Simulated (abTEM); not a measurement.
# Simulated microscope pictures of BaTiO₃ along [001]

BaTiO₃ (space group Pm3̄m, No. 221); a = 4.032 Å. Multislice simulation (abTEM) with 100 keV electrons focused to a probe of 21 mrad half-angle, through 40 Å of crystal along [001], averaged over 2 snapshots of vibrating atoms. The potential is that of free atoms plus the change by bonding from a PBE density from GPAW (a 550 eV cutoff and 5 × 5 × 5 k-points). The annular bright-field detector collects from 10 to 21 mrad.

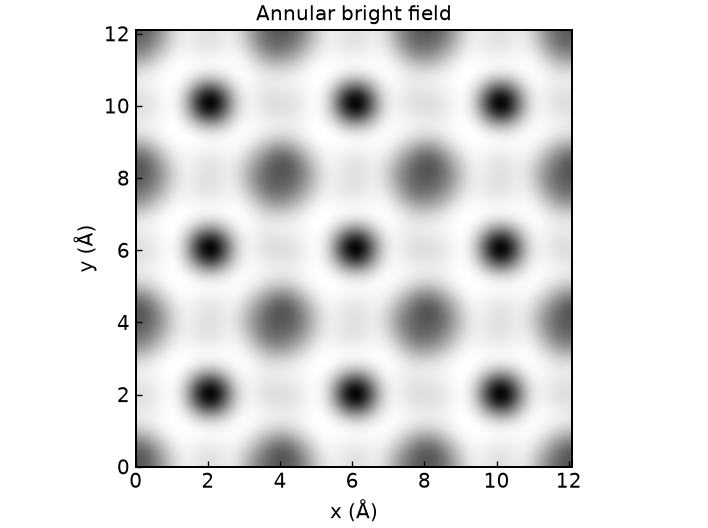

**The picture is made of Ba, O and Ti/O columns. Which are the darkest spots in the annular bright field?** The Ti/O columns, 57 % under the open gap; the others are 38 % under it at most.

**How far apart are neighbouring Ti/O columns in a horizontal row?** 4.03 Å.

Cost of the run (abTEM, STEM image, BaTiO3): 8.5 s of wall time on 1 thread of Arm Neoverse V2, shared host.
